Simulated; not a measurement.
## LiBr (model cell, started as zinc blende): from the cell to its phonons

How does LiBr (model cell, started as zinc blende) vibrate, and is this structure a minimum?

Calculated with an electronic-structure code; DFT PBEsol, scalar-relativistic, plane waves, PAW; PAW set soft_1.

The structure was built from a prototype and need not be the compound's stable phase.

### Step 1. Starting point

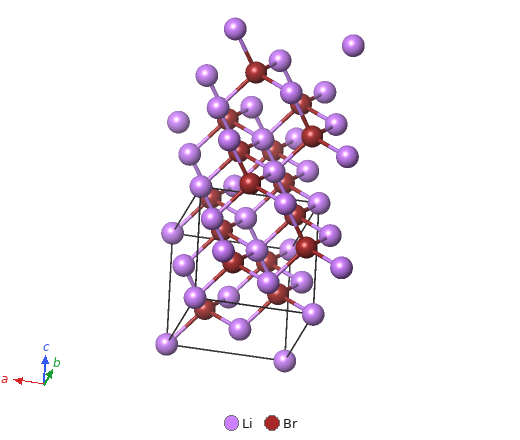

The cell as given, from a free direction (lithium purple, bromine red). 1×2×2 cells are drawn. This picture shows the conventional cell, with its axes. Bonds to atoms that aren't drawn are left out. Some periodic images of atoms are drawn too.

Coordinates:

```cif
data_structure
_symmetry_space_group_name_H-M 'P 1'
_symmetry_Int_Tables_number 1
_cell_length_a 4.1752
_cell_length_b 4.1752
_cell_length_c 4.1752
_cell_angle_alpha 60.000
_cell_angle_beta 60.000
_cell_angle_gamma 60.000
_cell_volume 51.47
loop_
_atom_site_label
_atom_site_type_symbol
_atom_site_fract_x
_atom_site_fract_y
_atom_site_fract_z
_atom_site_occupancy
Li1 Li 0.00000 0.00000 0.00000 1
Br2 Br 0.25000 0.25000 0.25000 1
```

### Step 2. Relaxation

Harmonic phonons are second derivatives at a point where the forces vanish, and they are wanted at zero stress, so atoms and cell are relaxed first.

Input file input.yaml:

```yaml
crystal:
  lattice:
    - [0.0, 2.95234, 2.95234]
    - [2.95234, 0.0, 2.95234]
    - [2.95234, 2.95234, 0.0]
  atoms:
    - { symbol: Li, position: [0.0, 0.0, 0.0] }
    - { symbol: Br, position: [0.25, 0.25, 0.25] }
kpoints:
  mp_grid: { grid: [6, 6, 6] }
hamiltonian:
  xc: pbesol
  pseudopotentials: { kind: paw, paw: { folder: soft_1 }, xc_functional: pbe }
scf:
  occupations: { method: gaussian, width: 0.02 }
output:
  forces: true
  stress: true
  eigenvalues: true
relax:
  adjacent_minimum: "off"
  f_tol: 0.005
  max_steps: 80
  cell: { stress_tol: 0.05 }
```

The run is started by

```console
$ dft run input.yaml --threads 4 --pin off --max-ram 10240MiB --backend cpu --events-out ev --progress --plain --runs-dir out
```

Numbers of over 12 decimals in the logs are rounded to 6 here.

Output:

```text
Engine: dft, aarch64-unknown-linux-gnu
Pseudopotentials: kind: paw
Pseudopotential: Li, paw, valence charge 3, recommended cutoff 420 eV (normal), soft_1/Li.paw
Pseudopotential: Br, paw, valence charge 7, recommended cutoff 420 eV (normal), soft_1/Br.paw
Functional definition: PBEsol
  exchange = pbesol_x
  correlation = pbesol_c
Crystal: 2 atoms, lattice volume = 51.467 Å³
Basis set: ecut = 420 eV, 965 PW (Γ), exchange–correlation on 60×60×60 points (8 copies of the dense FFT grid, shifted against one another)
Bands: 9, of which v1, the nominal top of the filled ones, is band 5 counted from 1 (4 counted from 0)
Symmetry: 24 space group operations
Space group: F-43m (ITA 216), of the structure as read, at distance tolerance 3.7e-5 Å
k-points: 16 of 216 (time reversal used)
Non-local potential: Li, projectors of the file, l = 0: 3, l = 1: 2, l = 2: 1
Non-local potential: Br, projectors of the file, l = 0: 2, l = 1: 2, l = 2: 2
PAW form: soft (Blöchl's): semilocal exchange-correlation on the pseudo side does not see the compensation charge
PAW frozen core: Br, regenerated for the run's functional, and the local potential with it (the file was generated under x = pbe(κ = 0.804, μ = 0.219515), c = pbe(β = 0.066725))
PAW one-centre angular grid: Li, 110 points (default); XC on 64 Gauss nodes
PAW one-centre angular grid: Br, 110 points (default); XC on 64 Gauss nodes
Initial density: superposition of atomic densities (chi_scale 0.1, normalization cell, long waves kept (reshape's long-wave potential 0.00 eV rms))
Initial wavefunctions: pseudopotential atomic-orbital guess
Functional: x = pbesol(κ = 0.804, μ = 0.123457), c = pbesol(β = 0.046)
SCF iter   1: F=—  HF=-2942.611367 eV  |F-HF|=—  |Δ(HF+E_count)|=         —  Δρ=2.41e-2  dr2=3.04e-1  ethr=3.10e-3  ⟨swp⟩=7.0  Hψ=989  notcnv=0
preconditioner: auto → none  [insulator: Δε(μ)=4.481 eV  Ē_g=12.331 eV  σ=0.020 eV  W_gap=1.00  n_scr=8 (ndim 8)  ℏωp=14.6 eV  f_vac=0.000  D(μ)=0.00/eV (n_scr^D=0)  ε∞_Penn≈2.4]
SCF iter   2: F=—  HF=-2942.557574 eV  |F-HF|=—  |Δ(HF+E_count)|=   5.38e-2  Δρ=1.08e-2  dr2=5.81e-2  ethr=3.04e-3  ⟨swp⟩=2.0  Hψ=336  notcnv=0
SCF iter   3: F=—  HF=-2942.556411 eV  |F-HF|=—  |Δ(HF+E_count)|=   1.16e-3  Δρ=1.30e-3  dr2=7.13e-4  ethr=5.81e-4  ⟨swp⟩=3.0  Hψ=260  notcnv=0
SCF iter   4: F=—  HF=-2942.556679 eV  |F-HF|=—  |Δ(HF+E_count)|=   2.68e-4  Δρ=3.51e-4  dr2=8.08e-5  ethr=7.13e-6  ⟨swp⟩=2.0  Hψ=261  notcnv=0
SCF iter   5: F=—  HF=-2942.556747 eV  |F-HF|=—  |Δ(HF+E_count)|=   6.79e-5  Δρ=5.25e-5  dr2=1.36e-6  ethr=8.08e-7  ⟨swp⟩=2.0  Hψ=204  notcnv=0
SCF iter   6: F=-2942.556749 eV  HF=-2942.556749 eV  |F-HF|=5.97e-8  |Δ(HF+E_count)|=   2.57e-6  Δρ=7.53e-6  dr2=2.85e-8  ethr=1.00e-9  ⟨swp⟩=7.0  Hψ=812  notcnv=0
SCF 1 converged in 6 iterations: F = -2942.556749 eV  dr2 = 2.85e-8
  greatest PAW one-centre occupation: 1.000 electrons in one spin orbital (limit 2), on the Li atom at site 0 (counted from 0), in its partial waves of l = 0
relax step   1: F+E_penalty+E_count = -2942.55674936 eV  Δ(F+E_penalty+E_count) = +0.000e0 eV  max|allowed force component| = 6.939e-18 eV/Å  Δτ_max = 0.0000 Å  P = -0.925 GPa  Ω = 51.467 Å³  (6 SCF iters, dr2 threshold 1.00e-7 eV, accepted)
Crystal: 2 atoms, lattice volume = 49.836 Å³
Basis set: ecut = 420 eV, 941 PW (Γ), exchange–correlation on 60×60×60 points (8 copies of the dense FFT grid, shifted against one another)
Initial density: handed on by an earlier stage of this run
Initial wavefunctions: those handed on with the density
iter 1 solved again at ethr=5.50e-6 eV; its pass at ethr=3.10e-3 eV (dr2=5.50e-4 eV) is discarded
SCF iter   1: F=—  HF=-2942.563546 eV  |F-HF|=—  |Δ(HF+E_count)|=         —  Δρ=7.98e-4  dr2=5.78e-4  ethr=5.50e-6  ⟨swp⟩=2.8  Hψ=1221  notcnv=0
preconditioner: auto → none  [insulator: Δε(μ)=4.793 eV  Ē_g=12.701 eV  σ=0.020 eV  W_gap=1.00  n_scr=8 (ndim 8)  ℏωp=14.9 eV  f_vac=0.019  D(μ)=0.00/eV (n_scr^D=0)  ε∞_Penn≈2.4]
SCF iter   2: F=—  HF=-2942.563384 eV  |F-HF|=—  |Δ(HF+E_count)|=   1.62e-4  Δρ=3.28e-4  dr2=9.93e-5  ethr=5.50e-6  ⟨swp⟩=2.3  Hψ=185  notcnv=0
SCF iter   3: F=—  HF=-2942.563379 eV  |F-HF|=—  |Δ(HF+E_count)|=   4.61e-6  Δρ=7.26e-5  dr2=3.50e-6  ethr=9.93e-7  ⟨swp⟩=2.5  Hψ=215  notcnv=0
SCF iter   4: F=-2942.563379 eV  HF=-2942.563379 eV  |F-HF|=2.23e-7  |Δ(HF+E_count)|=   1.42e-7  Δρ=1.83e-5  dr2=1.46e-7  ethr=2.00e-9  ⟨swp⟩=4.4  Hψ=731  notcnv=0
SCF 2 converged in 4 iterations: F = -2942.563379 eV  dr2 = 1.46e-7
relax step   2: F+E_penalty+E_count = -2942.56337944 eV  Δ(F+E_penalty+E_count) = -6.630e-3 eV  max|allowed force component| = 9.252e-18 eV/Å  Δτ_max = 0.0000 Å  P = -0.347 GPa  Ω = 49.836 Å³  energy of the carried Pulay correction = +7.263e-5 eV  (4 SCF iters, dr2 threshold 2.00e-7 eV, accepted)
Crystal: 2 atoms, lattice volume = 48.906 Å³
iter 1 solved again at ethr=1.85e-6 eV; its pass at ethr=3.10e-3 eV (dr2=1.85e-4 eV) is discarded
SCF iter   1: F=—  HF=-2942.564405 eV  |F-HF|=—  |Δ(HF+E_count)|=         —  Δρ=4.71e-4  dr2=1.98e-4  ethr=1.85e-6  ⟨swp⟩=2.9  Hψ=1235  notcnv=0
preconditioner: auto → none  [insulator: Δε(μ)=4.847 eV  Ē_g=12.785 eV  σ=0.020 eV  W_gap=1.00  n_scr=8 (ndim 8)  ℏωp=15.0 eV  f_vac=0.018  D(μ)=0.00/eV (n_scr^D=0)  ε∞_Penn≈2.4]
SCF iter   2: F=—  HF=-2942.564361 eV  |F-HF|=—  |Δ(HF+E_count)|=   4.40e-5  Δρ=1.96e-4  dr2=3.50e-5  ethr=1.85e-6  ⟨swp⟩=1.3  Hψ=159  notcnv=0
SCF iter   3: F=—  HF=-2942.564359 eV  |F-HF|=—  |Δ(HF+E_count)|=   2.45e-6  Δρ=4.29e-5  dr2=1.14e-6  ethr=3.50e-7  ⟨swp⟩=2.5  Hψ=215  notcnv=0
SCF iter   4: F=-2942.564359 eV  HF=-2942.564359 eV  |F-HF|=7.94e-8  |Δ(HF+E_count)|=   7.23e-8  Δρ=1.10e-5  dr2=5.24e-8  ethr=2.00e-9  ⟨swp⟩=6.4  Hψ=759  notcnv=0
SCF 3 converged in 4 iterations: F = -2942.564359 eV  dr2 = 5.24e-8
relax step   3: F+E_penalty+E_count = -2942.56435916 eV  Δ(F+E_penalty+E_count) = -9.797e-4 eV  max|allowed force component| = 4.626e-18 eV/Å  Δτ_max = 0.0000 Å  P = +0.031 GPa  Ω = 48.906 Å³  energy of the carried Pulay correction = +1.151e-4 eV  (4 SCF iters, dr2 threshold 2.00e-7 eV, accepted)
Initial wavefunctions: pseudopotential atomic-orbital guess (no wavefunctions were taken with the density)
iter 1 solved again at ethr=1.99e-5 eV; its pass at ethr=3.10e-3 eV (dr2=1.99e-3 eV) is discarded
SCF iter   1: F=—  HF=-2942.564242 eV  |F-HF|=—  |Δ(HF+E_count)|=         —  Δρ=2.93e-5  dr2=1.00e-7  ethr=1.99e-5  ⟨swp⟩=2.0  Hψ=1354  notcnv=0
eigensolver tolerance schedule: the retry pair's looser diagonalisation over-reported the residual by 19790.98 of it (diagonalisation noise at an unbounded share of the residual, at the tolerance the schedule requests for it); recorded, not acted on — ethr = c·dr2/N_el stays at c = 1.0e-1
preconditioner: auto → none  [insulator: Δε(μ)=4.857 eV  Ē_g=12.792 eV  σ=0.020 eV  W_gap=1.00  n_scr=8 (ndim 8)  ℏωp=15.0 eV  f_vac=0.020  D(μ)=0.00/eV (n_scr^D=0)  ε∞_Penn≈2.4]
SCF iter   2: F=—  HF=-2942.564245 eV  |F-HF|=—  |Δ(HF+E_count)|=   3.46e-6  Δρ=1.32e-5  dr2=1.94e-8  ethr=1.00e-9  ⟨swp⟩=3.0  Hψ=286  notcnv=0
SCF iter   3: F=—  HF=-2942.564245 eV  |F-HF|=—  |Δ(HF+E_count)|=   9.88e-8  Δρ=2.77e-6  dr2=1.27e-9  ethr=1.94e-10  ⟨swp⟩=2.0  Hψ=208  notcnv=0
SCF iter   4: F=—  HF=-2942.564245 eV  |F-HF|=—  |Δ(HF+E_count)|=   3.44e-9  Δρ=6.18e-7  dr2=1.16e-10  ethr=1.27e-11  ⟨swp⟩=2.4  Hψ=206  notcnv=0
SCF iter   5: F=—  HF=-2942.564245 eV  |F-HF|=—  |Δ(HF+E_count)|=  7.73e-11  Δρ=3.08e-7  dr2=2.01e-11  ethr=1.00e-12  ⟨swp⟩=6.0  Hψ=540  notcnv=0
SCF iter   6: F=-2942.564245 eV  HF=-2942.564245 eV  |F-HF|=2.73e-12  |Δ(HF+E_count)|=  1.23e-11  Δρ=1.89e-8  dr2=6.19e-14  ethr=1.00e-12  ⟨swp⟩=5.0  Hψ=512  notcnv=0
SCF 4 converged in 6 iterations: F = -2942.564245 eV  dr2 = 6.19e-14
relax step   4: F+E_penalty+E_count = -2942.56424532 eV  Δ(F+E_penalty+E_count) = +1.138e-4 eV  max|allowed force component| = 9.252e-18 eV/Å  Δτ_max = 0.0000 Å  P = +0.031 GPa  Ω = 48.906 Å³  stress off target by 3.08e-2 GPa  SCF on the basis re-selected at this cell (its energy is not comparable with the rows above)  (6 SCF iters)
basis re-selected at this cell: Δ(F+E_penalty+E_count) = +1.138e-4 eV, ΔP = +0.000 GPa vs the last step (what re-selecting the basis moved, of the pressure what is left beyond the Pulay correction that the steps carried, after the strain that the cell walked since its last selection, with what the two solves' SCF thresholds leave and, on support functions, any second-order correction that the steps lacked; it is no m [...]
SCF converged after 6 iterations
Free energy (F): -2942.564245 eV
Harris-Foulkes:  -2942.564245 eV  (|F-HF|=2.73e-12)
Internal energy: -2942.564245 eV  (E = F + TS)
E sigma→0 (E₀):  -2942.564245 eV
Fermi energy:    2.706344 eV
--- Per-component energies (eV) ---
  E_band       = -114.404880
  E_kinetic    = 148.773879
  E_local      = -360.159559  (includes V_loc(G=0)·N_el)
  E_nonlocal   = 32.352393
  E_hartree    = 103.874514
  E_xc         = -204.358261
  E_vxc        = -121.273805  (∫ρ·V_xc dr)
  E_paw        = -2291.551942  (= ΣΔE_a)
  E_vpaw       = -21.847075  (= ΣTr[D̂ρ^β])
  E_aug_tail   = 0.000261  (compensation charges beyond the density's cutoff)
  E_ewald      = -371.587801
  E_core_change = 0.092271  (= ΣΔE_core)
  E_smearing   = -0.000000  (= −TS)
  E_closure    = 0.000000  (closes the sum)
  Σ components = -2942.564245   (vs F -2942.564245, Δ=0.00e0)
--- Forces (eV/Å), atoms counted from 1 ---
  atom   1  Li    -0.00000000    -0.00000000    -0.00000000
  atom   2  Br    -0.00000000    -0.00000000    -0.00000000
  max |Σ_I F_I| component: 1.67e-16 eV/Å
--- Stress (GPa, compression-positive) ---
        0.030847       0.000000      -0.000000
        0.000000       0.030847       0.000000
       -0.000000       0.000000       0.030847
  P = ⅓ Tr σ = 0.0308 GPa (0.308 kbar)
--- Band table (eV; the first three rows and the last of 16) ---
  k-point 0: bands = ["-42.7023", "-12.6321", "0.2775", "0.2775", "0.2775", "5.1351", "9.0335", "9.0335", "9.0335"]
  k-point 1: bands = ["-42.7021", "-12.5695", "-0.4252", "0.1900", "0.1900", "5.8758", "9.2457", "9.2996", "9.2996"]
  k-point 2: bands = ["-42.7017", "-12.4382", "-1.4811", "0.0282", "0.0282", "6.8984", "9.3718", "9.3718", "9.7445"]
  k-point 15: bands = ["-42.7013", "-12.2844", "-1.3680", "-0.8823", "-0.7653", "6.8121", "9.2295", "10.4234", "11.4053"]
--- Relaxed structure (3 steps of the walk, 3 accepted, 1 SCFs on fresh bases) ---
  F+E_penalty+E_count = -2942.56424532 eV   max|allowed force component| = 9.252e-18 eV/Å   (the final SCF, on the basis selected at the relaxed cell)
  cell:  # Å, volume = 48.9059 Å³
    - [0, 2.902532, 2.902532]
    - [2.902532, 0, 2.902532]
    - [2.902532, 2.902532, 0]
  atoms:
    - { symbol: Li, position: [0, 0, 0] }
    - { symbol: Br, position: [0.250000, 0.250000, 0.250000] }
```

Elapsed: 1.3 s, on 4 threads of Arm Neoverse V2, shared host; peak memory 0.29 GiB.

Step by step:

```
step  energy less that of the first step (eV)  largest force component (eV/Å)  pressure (GPa)  volume (Å³)
   1                                   0.0000                          0.0000           -0.92        51.47
   2                                  -0.0066                          0.0000           -0.35        49.84
   3                                  -0.0076                          0.0000            0.03        48.91
  4*                                  -0.0075                          0.0000            0.03        48.91
```

Relaxation steps marked * repeat the geometry before them on a plane-wave basis chosen anew for their cell, so energy and pressure can jump there.

The run keeps the 24 symmetry operations that it works with, so distortions that break them were not tested.

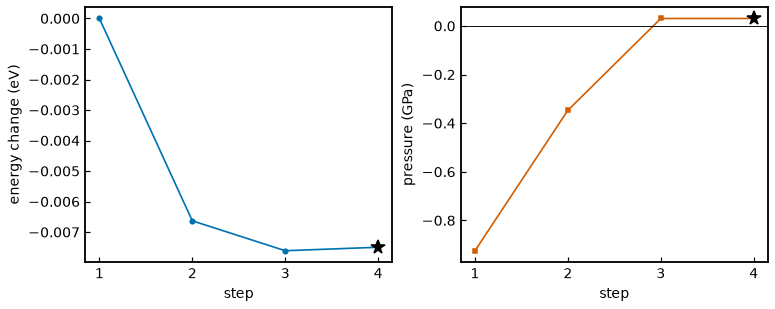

Energy and pressure along the relaxation. Stars mark steps on a basis chosen anew.

```
conventional cell, symmetrised  before  after  change
                         a (Å)   5.905  5.805  -1.7 %
                         b (Å)   5.905  5.805  -1.7 %
                         c (Å)   5.905  5.805  -1.7 %
              volume (Å³/atom)   25.73  24.45  -5.0 %
```

The relaxed structure:

```xyz
2
Lattice="0.0000 2.9025 2.9025 2.9025 0.0000 2.9025 2.9025 2.9025 0.0000" Properties=species:S:1:pos:R:3 pbc="T T T"
Li    0.0000    0.0000    0.0000
Br    1.4513    1.4513    1.4513
```

This step gave:

- pressure: 0.03085 GPa
- gap on the k-mesh: 4.858 eV
- volume per atom: 24.45 Å³
- direct gap on mesh: 4.858 eV

In this step the volume went from 25.73 to 24.45 Å³/atom.

### Step 3. Relaxing to small forces for the phonons

Phonons need a cell at rest on their own settings, so the relaxation is repeated with tight tolerances on forces and stress, using the mesh and the filling of the phonon run that follows.

input.yaml, the sections that differ from step 2:

```yaml
crystal:
  lattice:
    - [0.0, 2.9025316837, 2.9025316837]
    - [2.9025316837, 0.0, 2.9025316837]
    - [2.9025316837, 2.9025316837, 0.0]
  atoms:
    - { symbol: Li, position: [0.0, 0.0, 0.0] }
    - { symbol: Br, position: [0.25, 0.25, 0.25] }
kpoints:
  mp_grid: { grid: [8, 8, 8] }
scf:
  occupations: { method: fixed }
relax:
  adjacent_minimum: "off"
  f_tol: 0.001
  max_steps: 60
  cell: { stress_tol: 0.01 }
# hamiltonian, output: as in step 2
```

Output:

```text
[...]
Crystal: 2 atoms, lattice volume = 48.906 Å³
Basis set: ecut = 420 eV, 941 PW (Γ), exchange–correlation on 60×60×60 points (8 copies of the dense FFT grid, shifted against one another)
Bands: 9, of which v1, the nominal top of the filled ones, is band 5 counted from 1 (4 counted from 0)
Symmetry: 24 space group operations
[...]
k-points: 29 of 512 (time reversal used)
[...]
P = ⅓ Tr σ = 0.0000 GPa (0.000 kbar)
--- Band table (eV; the first three rows and the last of 29) ---
[...]
--- Relaxed structure (3 steps of the walk, 3 accepted, 1 SCFs on fresh bases) ---
[...]
cell:  # Å, volume = 48.9769 Å³
    - [0, 2.903936, 2.903936]
    - [2.903936, 0, 2.903936]
    - [2.903936, 2.903936, 0]
  atoms:
    - { symbol: Li, position: [0, 0, 0] }
    - { symbol: Br, position: [0.250000, 0.250000, 0.250000] }
[key lines of the parts left out:]
SCF converged after 5 iterations
Free energy (F): -2942.564299 eV
Fermi energy:    0.267202 eV
```

Run time: 1.7 s. Hardware: 4 threads; peak memory 0.3 GiB; 5.9 s of CPU time.

Little changed from the start: no atom moved by 0.005 Å and no cell edge by 0.1 %.

This step gave:

```yaml
pressure: 7.06e-6 GPa
gap_on_the_k_mesh: 4.854 eV
volume_per_atom: 24.49 Å³
direct_gap_on_mesh: 4.854 eV
```

The forces vanish by symmetry and the pressure is 0.000 GPa, within the tolerances set. The cell now holds 24.49 Å³/atom.

(Part 1 of 3 ends here.)

[Logs are printed without paths, hosts, clocks, repeated set-up lines and the standing remarks that a program may print on its own settings, such as how far it seeks lower states.]

[Hosts, paths, dates, database ids (printed as entryN), source tags and the programs' standing remarks are cut or masked in the printed files.]
